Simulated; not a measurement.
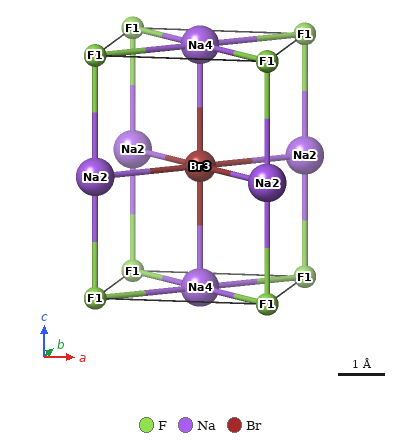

The structure (ball-and-stick view of the cell of the calculation, seen slightly off an axis; atoms are numbered from 1 in the order of the input). An atom can appear more than once, as a periodic image. Near neighbours in the periodic cell (some may lie outside the picture): F has 6 Na at 2.72 to 2.75 Å; Na has 4 Br at 2.75 Å and 2 F at 2.72 Å; Br has 6 Na at 2.72 to 2.75 Å; Na has 2 Br at 2.72 Å and 4 F at 2.75 Å.

Wannier-function calculation of Na$_{2}$BrF

The run: Wannier-function calculation of Na$_{2}$BrF (P4/mmm, 4 atoms in the cell). Method and program: maximally localised Wannier functions of PBE bands, plane waves, PAW, no spin polarisation.

The structure was built on a prototype by a generator; it need not be a known phase. The geometry comes from this level: r2SCAN. It belongs to a series of runs on one base structure; here: cation s and anion p, disentangled. Figures and captions count atoms from 1; the log counts them from 0 in places.

## Input
```yaml
crystal:
  lattice:
    - [3.8886856416, 0.0, 0.0]
    - [0.0, 3.8886856416, 0.0]
    - [0.0, 0.0, 5.4305678406]
  atoms:
    - { symbol: F, position: [0.0, 0.0, 0.0] }
    - { symbol: Na, position: [0.0, 0.0, 0.5] }
    - { symbol: Br, position: [0.5, 0.5, 0.5] }
    - { symbol: Na, position: [0.5, 0.5, 0.0] }
kpoints:
  mp_grid: { grid: [6, 6, 4] }
  band_path:
    path:
      - [[0.0, 0.0, 0.0], [3.373471130664e-51, 0.5, 0.0], [0.5, 0.5, 0.0], [0.0, 0.0, 0.0], [0.0, 0.0, 0.5], [3.373471130664e-51, 0.5, 0.5], [0.5, 0.5, 0.5], [0.0, 0.0, 0.5]]
      - [[3.373471130664e-51, 0.5, 0.0], [3.373471130664e-51, 0.5, 0.5]]
      - [[0.5, 0.5, 0.0], [0.5, 0.5, 0.5]]
    npoints: 10
hamiltonian:
  xc: pbe
scf:
  occupations: { method: fixed }
  n_extra_bands: 8
output:
  forces: false
  stress: false
  eigenvalues: true
  wannier:
    kmesh: [4, 4, 4]
    projections:
      - { species: Na, l: s, shell: 3 }
      - { species: F, l: p, shell: 2 }
      - { species: Br, l: p, shell: 4 }
    minimise: true
    write_hr: true
    conv_tol: 1.0e-08
    max_iter: 3000
    disentanglement: { window: [-8.98, 17.65], frozen_window: [-5.98, 6.45] }
```

## File wannier.win
```
! dft wannier90 interface
! projections by site (counted from 0) and shell: 1 3S, 3 3S, 0 2P, 2 4P
! states of the run's bands (counted from 1): 1-28
num_bands = 28
num_wann  = 8
num_iter  = 2000
conv_tol = 1e-8
conv_window = 5
dis_win_min = -8.98
dis_win_max = 17.65
dis_froz_min = -5.98
dis_froz_max = 6.45
dis_num_iter = 10000
guiding_centres = true
write_hr = true

begin unit_cell_cart
Ang
             3.8886856416                      0.0                      0.0
                      0.0             3.8886856416                      0.0
                      0.0                      0.0             5.4305678406
end unit_cell_cart

begin atoms_frac
F                        0.0                      0.0                      0.0
Na                       0.0                      0.0                      0.5
Br                       0.5                      0.5                      0.5
Na                       0.5                      0.5                      0.0
end atoms_frac

mp_grid = 4 4 4
```

Hardware: 4 threads of Arm Neoverse V2, 24 GiB of memory available, shared host.

Launched with:
```bash
dft run input.yaml --threads 4 --pin off --max-ram 3686MiB --backend cpu --events-out ev --progress --plain --runs-dir out
```

## Log
```
scf.n_extra_bands = 8 over 16 filled bands (N_el = 32.0): the run solves 24 bands
Engine: dft, aarch64-unknown-linux-gnu
Pseudopotentials: kind: paw
Pseudopotential: F, paw, valence charge 7, recommended cutoff 420 eV (normal), F.paw
Pseudopotential: Na, paw, valence charge 9, recommended cutoff 420 eV (normal), Na.paw
Pseudopotential: Br, paw, valence charge 7, recommended cutoff 420 eV (normal), Br.paw
Functional definition: PBE
  parameter kappa = 0.804
  parameter beta = 0.06672455060314922
  exchange = pbe_x(kappa = kappa, mu = beta*pi^2/3)
  correlation = pbe_c(beta = beta)
Crystal: 4 atoms, lattice volume = 82.120 Å³
Basis set: ecut = 420 eV, 1635 PW (Γ)
Bands: 24, of which v1, the nominal top of the filled ones, is band 16 counted from 1 (15 counted from 0)
Symmetry: 16 space group operations
Space group: P4/mmm (ITA 123), of the structure as read, at distance tolerance 4.3e-5 Å
k-points: 30 of 144
Non-local potential: F, projectors of the file, l = 0: 2, l = 1: 2, l = 2: 1
Non-local potential: Na, projectors of the file, l = 0: 3, l = 1: 2, l = 2: 1
Non-local potential: Br, projectors of the file, l = 0: 2, l = 1: 2, l = 2: 2
PAW form: soft (Blöchl's): semilocal exchange-correlation on the pseudo side does not see the compensation charge
PAW one-centre angular grid: F, 110 points (default); XC on 64 Gauss nodes
PAW one-centre angular grid: Na, 110 points (default); XC on 64 Gauss nodes
PAW one-centre angular grid: Br, 110 points (default); XC on 64 Gauss nodes
Initial density: superposition of atomic densities (neutral atoms: chi_scale 0, normalization atom), corrected by the library's trained network
Initial wavefunctions: pseudopotential atomic-orbital guess
Functional: x = pbe(κ = 0.804, μ = 0.2195149727645171), c = pbe(β = 0.06672455060314922)
SCF iter   1: F=—  HF=-6569.398682 eV  |F-HF|=—  |Δ(HF+E_count)|=         —  Δρ=6.88e-4  dr2=3.94e-4  ethr=1.77e-3  ⟨swp⟩=5.3  Hψ=2749  notcnv=0  defer=168
preconditioner: auto → Resta (q_TF=auto, 2.332 Å⁻¹)  ε∞=2.0  [insulator: Δε(μ)=4.612 eV  Ē_g=21.891 eV  n_scr=20 (ndim 8)  ℏωp=21.7 eV  f_vac=0.090  ε∞_Penn≈2.0]
SCF iter   2: F=—  HF=-6569.397524 eV  |F-HF|=—  |Δ(HF+E_count)|=   1.16e-3  Δρ=6.70e-4  dr2=4.71e-4  ethr=1.23e-6  ⟨swp⟩=3.1  Hψ=1639  notcnv=0  defer=177
SCF iter   3: F=—  HF=-6569.397423 eV  |F-HF|=—  |Δ(HF+E_count)|=   1.00e-4  Δρ=2.65e-4  dr2=1.03e-4  ethr=1.23e-6  ⟨swp⟩=2.0  Hψ=818  notcnv=0  defer=173
SCF iter   4: F=—  HF=-6569.397441 eV  |F-HF|=—  |Δ(HF+E_count)|=   1.81e-5  Δρ=2.75e-4  dr2=6.00e-5  ethr=3.22e-7  ⟨swp⟩=3.0  Hψ=1185  notcnv=0  defer=177
SCF iter   5: F=—  HF=-6569.397422 eV  |F-HF|=—  |Δ(HF+E_count)|=   1.97e-5  Δρ=1.08e-4  dr2=1.14e-5  ethr=1.88e-7  ⟨swp⟩=2.5  Hψ=921  notcnv=0  defer=86
SCF iter   6: F=-6569.397418 eV  HF=-6569.397418 eV  |F-HF|=5.31e-8  |Δ(HF+E_count)|=   3.39e-6  Δρ=1.15e-5  dr2=8.58e-8  ethr=3.13e-10  ⟨swp⟩=8.5  Hψ=3793  notcnv=0
SCF 1 converged in 6 iterations: F = -6569.397418 eV  dr2 = 8.58e-8
  greatest PAW one-centre occupation: 0.999 electrons in one spin orbital (limit 2), on the Na atom at site 3 (counted from 0), in its partial waves of l = 0
NSCF: frozen V_eff on 93 k-points
NSCF: frozen V_eff on 22 k-points
the Wannier pass solved 22 of the 64 points of its mesh, and has the states at the others by symmetry: states obtained by the crystal's operations at points that were solved too leave a residual of 4.84e-13 eV (read by the count's bands and the next), within 6.67e-6 eV
NSCF: frozen V_eff on 22 k-points
the Wannier pass solved 22 of the 64 points of its mesh, and has the states at the others by symmetry: states obtained by the crystal's operations at points that were solved too leave a residual of 5.41e-13 eV (read by the count's bands and the next), within 6.67e-6 eV
SCF converged after 6 iterations
Free energy (F): -6569.397418 eV
Harris-Foulkes:  -6569.397418 eV  (|F-HF|=5.31e-8)
Internal energy: -6569.397418 eV  (E = F + TS)
E sigma→0 (E₀):  -6569.397418 eV
Fermi energy:    1.024832 eV
--- Per-component energies (eV) ---
  E_band       = -486.575403
  E_kinetic    = 583.819755
  E_local      = -3424.271475  (includes V_loc(G=0)·N_el)
  E_nonlocal   = 374.218555
  E_hartree    = 1222.720494
  E_xc         = -424.865061
  E_vxc        = -309.257069  (∫ρ·V_xc dr)
  E_paw        = -2972.875970  (= ΣΔE_a)
  E_vpaw       = -156.522257  (= ΣTr[D̂ρ^β])
  E_aug_tail   = 0.001928  (compensation charges beyond the density's cutoff)
  E_ewald      = -1928.145643
  E_smearing   = -0.000000  (= −TS)
  E_closure    = 0.000000  (closes the sum)
  Σ components = -6569.397418   (vs F -6569.397418, Δ=0.00e0)
--- Band table (eV; the first three rows and the last of 30) ---
  k-point 0: bands = ["-48.0183", "-47.9742", "-19.9600", "-19.9600", "-19.9417", "-19.8993", "-19.8660", "-19.8660", "-17.7270", "-11.9033", "-0.5126", "0.5416", "0.5416", "0.9646", "1.0248", "1.0248", "5.6498", "8.9448", "9.0391", "12.0658", "12.9919", "12.9919", "14.6654", "14.9154"]
  k-point 1: bands = ["-48.0183", "-47.9742", "-19.9598", "-19.9598", "-19.9422", "-19.9056", "-19.8661", "-19.8661", "-17.7204", "-11.8861", "-0.5110", "0.6065", "0.6065", "0.6913", "0.9488", "0.9488", "6.3506", "8.8459", "9.1686", "11.6428", "12.8801", "12.8801", "13.4349", "14.9725"]
  k-point 2: bands = ["-48.0183", "-47.9742", "-19.9596", "-19.9596", "-19.9422", "-19.9124", "-19.8662", "-19.8662", "-17.7139", "-11.8689", "-0.5003", "0.4409", "0.7520", "0.7520", "0.7918", "0.7918", "7.5998", "8.0259", "9.3221", "11.5778", "12.7276", "12.7872", "12.7872", "14.4834"]
  k-point 29: bands = ["-48.0174", "-47.9736", "-19.9754", "-19.9754", "-19.9394", "-19.9091", "-19.8765", "-19.8765", "-17.6865", "-11.5361", "-0.5562", "-0.5562", "0.1152", "0.4025", "0.4025", "0.5550", "8.8385", "9.2285", "9.2285", "12.1814", "12.6226", "12.9455", "13.2297", "13.2297"]
Wannier search: line search 1 of at most 3000: gauge-dependent spread (as the search counts it) 0.2101113 Å², largest recent change 1.9e-1 Å² and fall left 7.6e-5 Å² against conv_tol 1.0e-8 Å², 0 stops escaped
```

## File wannier.spreads.toml
```
omega_i_ang2 = 12.419877778231239
omega_d_ang2 = 0.0000000000000000000000000002227485230075317
omega_od_ang2 = 0.20994711863970345
omega_total_ang2 = 12.629824896870943
least_projectability = 0.4713686310095753
b_vectors_match_mmn = true
n_iter = 8
converged = true
rejected_fitted_steps = 0
dis_converged = true
dis_n_iter = 107
dis_n_moved = 0
dis_level_miss = 0.003085404190060064

[[wannier]]
r = [0.00000000000000018898791809056232, 0.00000000000000039884661252376713, 0.000000000000000019923052741348174]
spread = 0.6116463193500999

[[wannier]]
r = [0.00000000000000020688587650557114, 0.00000000000000017626566485246834, 0.0000000000000000188042563907223]
spread = 0.6116463193564032

[[wannier]]
r = [-0.000000000000000003792223158683897, 0.00000000000000003379077526632412, -0.0000000000000002645396955523635]
spread = 0.6244228488949283

[[wannier]]
r = [1.9443428207999953, 1.9443428207999955, 2.7152839203000054]
spread = 1.5054147568676512

[[wannier]]
r = [1.9443428207999955, 1.9443428207999947, 2.7152839203000054]
spread = 1.5249809271389232

[[wannier]]
r = [1.9443428207999955, 1.9443428207999955, 2.7152839203000054]
spread = 1.5249809271540862

[[wannier]]
r = [1.9443428208000146, 1.9443428208000157, 0.0000000000000021905714701360183]
spread = 3.005885360214628

[[wannier]]
r = [0.000000000000002789001748986421, -0.000000000000011148121263888547, 2.7152839202999948]
spread = 3.220847437894264

[[curvature_check]]
after_line_search = 8
omega_tilde_before_ang2 = 0.20994711863970345
krylov_steps = 14
lowest_ritz_value_ang2 = 0.03590718703411539
residual_ang2 = 2.544803587232659e-10
settled = true
outcome = "no-negative-curvature"
```

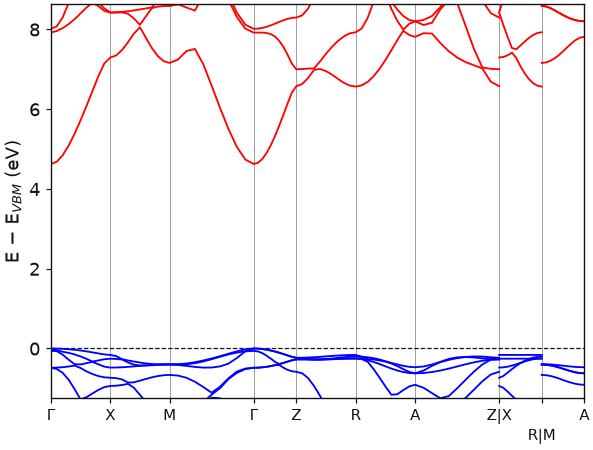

Band structure along Γ–X–M–Γ–Z–R–A–Z|X–R|M–A, with energies from the valence-band top. There is a gap of 4.62 eV on this path, direct, at Γ.

## Results in brief

```csv
quantity,value
outcome,converged
space group (tolerance 0.01 Å),P4/mmm (123)
electrons treated,32
free energy,−6569.3974 eV
total spread of the Wannier functions,12.630 Å²
Fermi energy,1.025 eV
gap on the k-point mesh,4.62 eV
wall time,3.2 s (CPU time 12 s)
peak memory,0.35 GiB
```
